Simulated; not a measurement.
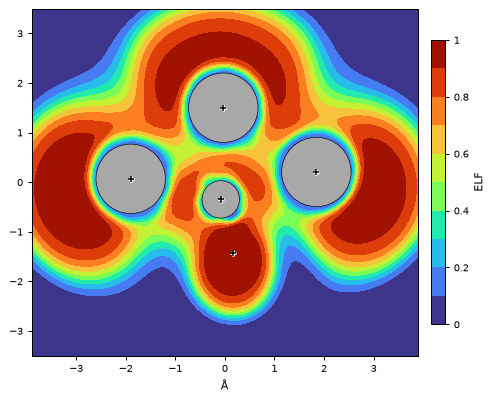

The ELF on a plane through atoms (crosses mark nuclei in the plane; grey discs cover the cores).

Method: isolated molecule in a Gaussian basis; Kohn-Sham density functional theory, functional PBE0.

Candidates:
A. C₄H₆F₂OS (SMILES CC(=O)[C@H](S)C(F)F)
B. C₂AlO (SMILES [C]#C[O][Al]) (doublet)
C. CHSi₃ (doublet)

**Which system is this?**

Candidate C: CHSi₃ on the molecular plane, which holds C, Si and H. C–Si (1.85 Å): the ELF peaks at about 0.80 between the atoms; localised, covalent bonding. Si–Si (2.28 Å): the ELF peaks at about 0.70 between the atoms.

Cost: 3 timed runs behind this (inputs of 4 to 14 atoms) took 6.6 to 43 s of wall time each, on 1 to 4 threads of Arm Neoverse V1 or Arm Neoverse V2. The hosts were shared, and the program was a development build.
